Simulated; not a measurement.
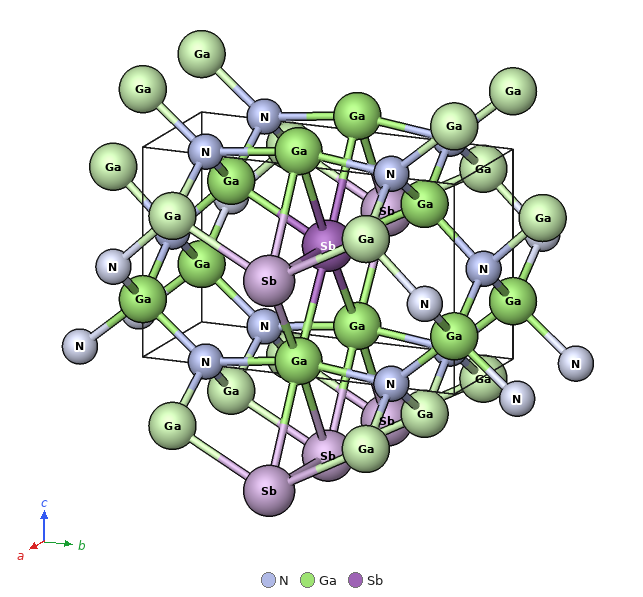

The figure gives a ball-and-stick picture of the atoms, viewed slightly off an axis. The box is the conventional unit cell; atoms on or close to its faces, edges and corners are drawn wherever they repeat. Atoms of adjacent cells appear where they bond to atoms in the box, in fainter colours.

Ga$_{4}$SbN$_{3}$, space group Pmm2 (No. 25), a = 3.193 Å, b = 7.563 Å, c = 4.829 Å, α = 90.00°, β = 90.00°, γ = 90.00°. The structure comes from a structure type filled with these elements by a generator (whether the compound takes this form wasn't checked). Earlier steps of the study, as a rule a relaxation of our own, may have changed the cell and positions, so they can lie some per cent off the listed ones. An electronic-structure calculation with the program was run on it.

This one geometry was computed with an electronic-structure code (DFT, plane waves, PAW) at three levels of theory: PBE with spin-orbit coupling, PBE and r2SCAN. It was relaxed beforehand with r2SCAN.

Q: Which level gives the highest pressure at this volume, and what does that say about its equilibrium volume?

A: Highest: PBE with spin-orbit coupling (4.3 GPa) and PBE (4.4 GPa), which points to the largest equilibrium volume. Lowest, with the smallest volume: r2SCAN (0.0 GPa). Levels within 0.5 GPa of each other can't be told apart.

Q: How does the band gap change with the level of theory?

A: All levels give a metal, though semilocal functionals underestimate gaps and can close a small one.

Q: Collect the results in a table.

A:
| level | cutoff (eV) | k-mesh of the run's cell | gap (eV) | pressure (GPa) |
| --- | --- | --- | --- | --- |
| PBE with spin-orbit coupling | 420 | 8×4×6 | metal | 4.3 |
| PBE | 420 | 8×4×6 | metal | 4.4 |
| r2SCAN | 500 | 8×4×6 | metal | 0.0 |

Gaps are taken on the k-mesh, the band path or extra points of each run.

Timing: 3 timed runs behind this (inputs of 8 atoms) took 5.5 to 26 s of wall time each, on 4 threads of AMD EPYC 9R45 (Zen 5). Of these: PBE band structure, 5.5 s; r2SCAN single point, 7.4 s. Launch command: `dft run input.yaml --threads 4 --pin off --max-ram 6451MiB --backend cpu --events-out ev --progress --plain --runs-dir out`. Each time covers all that its run computed. The hosts were shared, so the times are rough. The program was a development build.
